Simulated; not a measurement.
# Moving the knobs of a GW run on CuCl (honeycomb monolayer)

A base run on CuCl (honeycomb monolayer), then changed inputs.

Main program and level: unnamed code; G0W0 on PBE, plane waves, PAW.

In doubt: one-shot GW on d or f shells is unsure, so the values of those runs are not to be relied on.

### Step 1. The structure

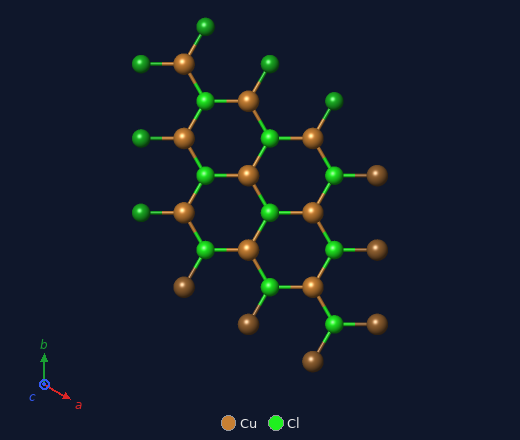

The cell as given, from above (copper orange, chlorine green). 3×3×1 cells are drawn. Some periodic images of atoms are drawn too.

The cell holds 2 atoms: 1 Cu and 1 Cl. Cell: a = 3.880 Å, b = 3.880 Å, c = 23.200 Å, α = 90.0°, β = 90.0°, γ = 120.0°. Vacuum lies along c.

Structure file:

```cif
data_structure
_symmetry_space_group_name_H-M 'P 1'
_symmetry_Int_Tables_number 1
_cell_length_a 3.8799
_cell_length_b 3.8799
_cell_length_c 23.2000
_cell_angle_alpha 90.000
_cell_angle_beta 90.000
_cell_angle_gamma 120.000
_cell_volume 302.45
loop_
_atom_site_label
_atom_site_type_symbol
_atom_site_fract_x
_atom_site_fract_y
_atom_site_fract_z
_atom_site_occupancy
Cu1 Cu 0.33333 0.66667 0.50008 1
Cl2 Cl 0.66667 0.33333 0.49992 1
```

The structure was relaxed with PBE. The runs that relaxed it are not among those shown. The default PAW set here is soft_2. Its files were made with PBE. The Coulomb interaction is cut off across the vacuum.

### Step 2. The base run: 6×6×1 mesh, 186 empty bands, screening to 42 eV

G0W0 replaces the xc potential by the self-energy, built once from these orbitals. Only a window of levels is corrected, while the sums run over the empty bands that the input names.

input.yaml

```yaml
crystal:
  lattice:
    - [3.8798615534, 0.0, 0.0]
    - [-1.9399307767, 3.3600586684, 0.0]
    - [0.0, 0.0, 23.2]
  atoms:
    - { symbol: Cu, position: [0.3333333333, 0.6666666667, 0.5000762377] }
    - { symbol: Cl, position: [0.6666666667, 0.3333333333, 0.4999237623] }
  periodic: [true, true, false]
kpoints:
  mp_grid: { grid: [6, 6, 1] }
hamiltonian:
  xc: pbe
scf:
  occupations: { method: fixed }
gw:
  n_empty_bands: 186
  ecut_chi: 42.0
  qp_bands: [v2, c2]
  qp_kpoints: band_edges
  screening: { model: contour_deformation }
```

Started as:

```bash
dft run input.yaml --threads 8 --pin off --max-ram 13824MiB --backend cpu --events-out ev --progress --plain --runs-dir out
```

Numbers of over 12 decimals in the logs are rounded to 6 here.

The log of the run:

```text
Engine: dft, aarch64-unknown-linux-gnu
Pseudopotentials: kind: paw
Pseudopotential: Cu, paw, valence charge 19, recommended cutoff 420 eV (normal), Cu.paw
Pseudopotential: Cl, paw, valence charge 7, recommended cutoff 420 eV (normal), Cl.paw
Functional definition: PBE
  parameter kappa = 0.804
  parameter beta = 0.066725
  exchange = pbe_x(kappa = kappa, mu = beta*pi^2/3)
  correlation = pbe_c(beta = beta)
Crystal: 2 atoms, lattice volume = 302.448 Å³
Basis set: ecut = 420 eV, 5981 PW (Γ)
Bands: 17, of which v1, the nominal top of the filled ones, is band 13 counted from 1 (12 counted from 0)
Symmetry: 6 space group operations
Space group: P3m1 (ITA 156), of the structure as read, at distance tolerance 6.7e-5 Å
k-points: 7 of 36 (time reversal used)
Non-local potential: Cu, projectors of the file, l = 0: 3, l = 1: 2, l = 2: 3, l = 3: 1
Non-local potential: Cl, projectors of the file, l = 0: 2, l = 1: 2, l = 2: 2
PAW form: soft (Blöchl's): semilocal exchange-correlation on the pseudo side does not see the compensation charge
PAW one-centre angular grid: Cu, 590 points (default); XC on 64 Gauss nodes
PAW one-centre angular grid: Cl, 110 points (default); XC on 64 Gauss nodes
Initial density: superposition of atomic densities (neutral atoms: chi_scale 0, normalization atom), corrected by the library's trained network
Initial wavefunctions: pseudopotential atomic-orbital guess
Functional: x = pbe(κ = 0.804, μ = 0.219515), c = pbe(β = 0.066725)
SCF iter   1: F=—  HF=-7705.360191 eV  |F-HF|=—  |Δ(HF+E_count)|=         —  Δρ=6.53e-4  dr2=1.23e-3  ethr=1.77e-3  ⟨swp⟩=6.3  Hψ=633  notcnv=0  defer=14
preconditioner: auto → none  [insulator: Δε(μ)=1.165 eV  Ē_g=9.207 eV  n_scr=12 (ndim 8)  ℏωp=9.1 eV  f_vac=0.825  ε∞_Penn≈2.0]
SCF iter   2: F=—  HF=-7705.362785 eV  |F-HF|=—  |Δ(HF+E_count)|=   2.59e-3  Δρ=8.01e-4  dr2=9.69e-4  ethr=4.75e-6  ⟨swp⟩=3.6  Hψ=354  notcnv=0  defer=14
SCF iter   3: F=—  HF=-7705.363093 eV  |F-HF|=—  |Δ(HF+E_count)|=   3.08e-4  Δρ=4.87e-4  dr2=5.67e-4  ethr=3.73e-6  ⟨swp⟩=2.3  Hψ=221  notcnv=0  defer=14
SCF iter   4: F=—  HF=-7705.363133 eV  |F-HF|=—  |Δ(HF+E_count)|=   4.04e-5  Δρ=5.82e-5  dr2=1.14e-5  ethr=2.18e-6  ⟨swp⟩=2.9  Hψ=205  notcnv=0  defer=14
SCF iter   5: F=—  HF=-7705.363147 eV  |F-HF|=—  |Δ(HF+E_count)|=   1.37e-5  Δρ=2.88e-5  dr2=2.22e-6  ethr=4.37e-8  ⟨swp⟩=2.9  Hψ=238  notcnv=0  defer=14
SCF iter   6: F=—  HF=-7705.363151 eV  |F-HF|=—  |Δ(HF+E_count)|=   3.99e-6  Δρ=1.17e-5  dr2=2.97e-7  ethr=8.52e-9  ⟨swp⟩=2.3  Hψ=187  notcnv=0  defer=14
iter 7 met the thresholds in force, and the SCF goes on: an eigenvalue changes by 12.76 meV, over its tolerance of 10.00 meV (output.eigenvalues, Limitations)
[...]
k-point 1: bands = [... 9 lower, -6.0326, -5.9238, -5.0604, -4.7809, -2.3746, -0.4808 (-0.4814°), 0.2288, 0.8610]
  k-point 2: bands = [... 9 lower, -6.0523, -5.7424, -5.6760, -5.3847, -1.2057, -0.2730 (-0.2730°), 1.0022, 1.7043]
  k-point 6: bands = [... 9 lower, -6.1863, -5.8841, -5.8080, -5.3905, 0.0196, 0.5012, 2.3513, 2.6835]
  ° read free of the cell's end (the report's vacuum.weakly_bound_levels)
--- G₀W₀: contour deformation, 7 samples at zero and on the imaginary axis and 3 off it, 36 q-points, 186 empty bands' worth ---
  eigenvalues of the whole cell's RPA ε∞ on this k-mesh (on a slab, of 1 + 4πα/V) = 1.0922, 1.8287, 1.8287; static W/v taken at q = 0 is 0.716920
  bands read: the sum over 199 bands ends inside a degenerate multiplet in 1 slot, whose members it reads at an even weight; the widest, k=0: bands 199 to 200 (counted from 1) at 1/2 each
  gw.qp_kpoints: band_edges: 4 of 7 stored k-points solved, in 1 pass; an edge of the gap read off the rows below is read off those points alone
    valence top: of the k-points left out ik 4 came nearest to being solved in a further pass, in band 13 (counted from 1, as in the quasiparticle table): it holds the edge there only if its correction is more favourable than any solved in that band by at least 0.876 eV; those differ by 0.039 eV
    conduction bottom: of the k-points left out ik 4 came nearest to being solved in a further pass, in band 15 (counted from 1, as in the quasiparticle table): it holds the edge there only if its correction is more favourable than any solved in that band by at least 2.558 eV; those differ by 1.363 eV
  `?` marks the rows in doubt; gw_qp.tsv's column doubts and the gw_qp event give each row's grounds
    ik  band        ε_KS         Σx   Σc(E_QP)       V_xc       Z   E_QP_lin       E_QP  E_QP is
     0    12     -4.4351   -41.3376     5.5852   -33.8081  0.6789    -6.1803    -6.3794  root ?
     0    13     -4.4351   -41.3376     5.5852   -33.8081  0.6789    -6.1803    -6.3794  root ?
     0    14     -3.2724    -7.4246    -3.2836   -11.6451  0.7619    -2.1357    -2.3355  root ?
     0    15     -0.6515    -1.8660    -1.5135    -3.8862  0.8300    -0.1220    -0.1448  root
     1    12     -5.0604   -40.5331     5.7957   -32.8069  0.6626    -6.7972    -6.9909  root ?
     1    13     -4.7809   -41.2705     5.8197   -33.4944  0.6701    -6.5427    -6.7373  root ?
     1    14     -2.3746    -8.5348    -3.0625   -12.5124  0.7513    -1.2690    -1.4595  root ?
     1    15     -0.4808    -2.3564    -1.7920    -4.7396  0.8140     0.1481     0.1104  root
     3    12     -5.6611   -42.7938     6.9525   -33.9871  0.6421    -7.4882    -7.5153  root ?
     3    13     -5.5365   -42.9513     6.9124   -34.0849  0.6522    -7.4888    -7.4904  root
     3    14     -0.8081    -9.6906    -2.9446   -14.2334  0.7354     0.4926     0.7901  root ?
     3    15     -0.2807    -4.2685    -2.8785    -7.9599  0.7603     0.6428     0.5322  root ?
     6    12     -5.8080   -46.0765     7.7863   -36.4702  0.6287    -7.7024    -7.6280  root ?
     6    13     -5.3905   -43.6571     6.9106   -34.7632  0.6547    -7.3560    -7.3738  root
     6    14      0.0196    -3.8105    -3.2062    -7.8871  0.7488     1.0361     0.8901  root ?
     6    15      0.5012    -9.2349    -3.5431   -14.6473  0.6893     2.0200     2.3706  root ?
[key lines of the parts left out:]
SCF converged after 9 iterations
Free energy (F): -7705.363151 eV
Fermi energy:    -4.435073 eV
```

The job ended after 19 s (8 threads of Arm Neoverse V1, shared host; peak memory 2.3 GiB; 2.3 min of CPU time).

Reading the cycles: dr2 is the Hartree energy of the density residual (eV), the measure of convergence; HF is the Harris–Foulkes estimate of the energy, which meets the free energy F at convergence.

This step gave:

```yaml
bands_summed: 199
plane_waves_in_the_screening_matrix: 181
q_points_in_the_mesh: 36
g0w0_gap_on_the_mesh: 4.044 eV
k_of_the_valence_top: 0, 0, 0
k_of_the_conduction_bottom: 0, 0, 0
starting_gap_on_the_mesh: 1.163 eV
z_at_the_valence_top: 0.6789
z_at_the_conduction_bottom: 0.7619
least_direct_g0w0_gap_on_the_computed_points: 4.044 eV
```

The gap on the mesh goes from 1.16 eV to 4.04 eV, a correction of +2.88 eV. The program marks an edge row as in doubt. Between the two edge states, bare exchange in place of the xc potential would open the gap by 11.75 eV, and correlation takes back 8.87 eV.

### Step 3. Variant: frequency model

Edit input.yaml of step 2 so:

```diff
@@ -20,2 +20,2 @@
   qp_kpoints: band_edges
-  screening: { model: contour_deformation }
+  screening: { model: godby_needs }
```

The log of the run:

```text
[...]
Crystal: 2 atoms, lattice volume = 302.448 Å³
Basis set: ecut = 420 eV, 5981 PW (Γ)
Bands: 17, of which v1, the nominal top of the filled ones, is band 13 counted from 1 (12 counted from 0)
[... 1 set-up line as in the run before ...]
[...]
k-points: 7 of 36 (time reversal used)
[...]
SCF iter   1: F=—  HF=-7705.360191 eV  |F-HF|=—  |Δ(HF+E_count)|=         —  Δρ=6.53e-4  dr2=1.23e-3  ethr=1.77e-3  ⟨swp⟩=6.3  Hψ=633  notcnv=0  defer=14
[...]
SCF iter   9: F=-7705.363151 eV  HF=-7705.363151 eV  |F-HF|=6.98e-9  |Δ(HF+E_count)|=   2.87e-8  Δρ=1.40e-6  dr2=6.26e-9  ethr=5.78e-12  ⟨swp⟩=5.0  Hψ=531  notcnv=0
SCF 1 converged in 9 iterations: F = -7705.363151 eV  dr2 = 6.26e-9
[...]
NSCF: frozen V_eff on 7 k-points
G₀W₀ screening: q 1/7
[... further progress lines ...]
SCF converged after 9 iterations
[...]
Free energy (F): -7705.363151 eV
[...]
Internal energy: -7705.363151 eV  (E = F + TS)
E sigma→0 (E₀):  -7705.363151 eV
Fermi energy:    -4.435073 eV
[...]
--- Band table (eV; the first three rows and the last of 7) ---
  k-point 0: bands = [... 9 lower, -6.0351, -6.0351, -4.4351, -4.4351, -3.2724, -0.6515 (-0.6532°), -0.1638, 0.5770]
  k-point 1: bands = [... 9 lower, -6.0326, -5.9238, -5.0604, -4.7809, -2.3746, -0.4808 (-0.4814°), 0.2288, 0.8610]
  k-point 2: bands = [... 9 lower, -6.0523, -5.7424, -5.6760, -5.3847, -1.2057, -0.2730 (-0.2730°), 1.0022, 1.7043]
  k-point 6: bands = [... 9 lower, -6.1863, -5.8841, -5.8080, -5.3905, 0.0196, 0.5012, 2.3513, 2.6835]
  ° read free of the cell's end (the report's vacuum.weakly_bound_levels)
--- G₀W₀: ω_p = 43.8840 eV, 36 q-points, 186 empty bands' worth ---
[...]
GN-PPA: 71932/1288507 pairs with Re ω̃² < 0 across q-mesh
[...]
0    12     -4.4351   -41.3376     5.6366   -33.8081  0.7704    -6.3697    -6.3280  root
     0    13     -4.4351   -41.3376     5.6366   -33.8081  0.7704    -6.3697    -6.3280  root
     0    14     -3.2724    -7.4246    -3.0675   -11.6451  0.8411    -2.1091    -2.1194  root
     0    15     -0.6515    -1.8660    -1.4644    -3.8862  0.9069    -0.0939    -0.0957  root
     1    12     -5.0604   -40.5331     5.7746   -32.8069  0.7646    -7.0589    -7.0120  root
     1    13     -4.7809   -41.2705     5.8356   -33.4944  0.7666    -6.7671    -6.7214  root
     1    14     -2.3746    -8.5348    -2.8146   -12.5124  0.8386    -1.2009    -1.2116  root
     1    15     -0.4808    -2.3564    -1.7202    -4.7396  0.8946     0.1850     0.1822  root
[...]
6    12     -5.8080   -46.0765     7.4141   -36.4702  0.7430    -8.0707    -8.0002  root
     6    13     -5.3905   -43.6571     6.7046   -34.7632  0.7572    -7.6444    -7.5798  root
     6    14      0.0196    -3.8105    -2.9898    -7.8871  0.8485     1.1166     1.1064  root
     6    15      0.5012    -9.2349    -3.6216   -14.6473  0.8191     2.3249     2.2921  root
```

Wall time 16 s (8 threads); peak memory 2.3 GiB.

The G0W0 gap on the mesh is 4.209 eV.

Against the base:

```tsv
setting	base	variant
frequency model	contour deformation	plasmon pole
```

```tsv
quantity	variant	base
starting gap on the mesh	1.163	1.163
G0W0 gap on the mesh	4.209	4.044
least direct G0W0 gap on the computed points	4.209	4.044
Z at the valence top	0.770	0.679
Z at the conduction bottom	0.841	0.762
```

### Step 4. Outcome

| Item | Value |
| --- | --- |
| base | 4.04 eV, 19 s |
| frequency model | 4.21 eV, 16 s |

Frequency model: the gap moves by +0.16 eV. All runs here use a coarse mesh and modest cutoffs; they test settings and are not final values. The mesh in the plane is coarse for a sheet; gap and any exciton binding can still move on denser ones. A d shell, filled or nearly so, lies near the gap. One-shot GW converges very slowly in bands there, not always from below, and on a semilocal start the gap tends to come out low; starts rich in exact exchange can overshoot instead. The program marks a band-edge row as in doubt, so the gap is less sure than its digits.

[Paths, hosts, dates, memory and timing lines, banners, echoed tables and standing remarks are left out of the program output.]

[Logs are printed without paths, hosts, clocks, repeated set-up lines and the standing remarks that a program may print on its own settings, such as how far it seeks lower states.]

[Runs of the session that timed out or met a known fault of the program may be left out.]

[Cells called generated may have been cut or substituted from an entry of the Crystallography Open Database or the Materials Project.]

[Hosts, paths, dates, database ids (printed as entryN), source tags and the programs' standing remarks are cut or masked in the printed files.]
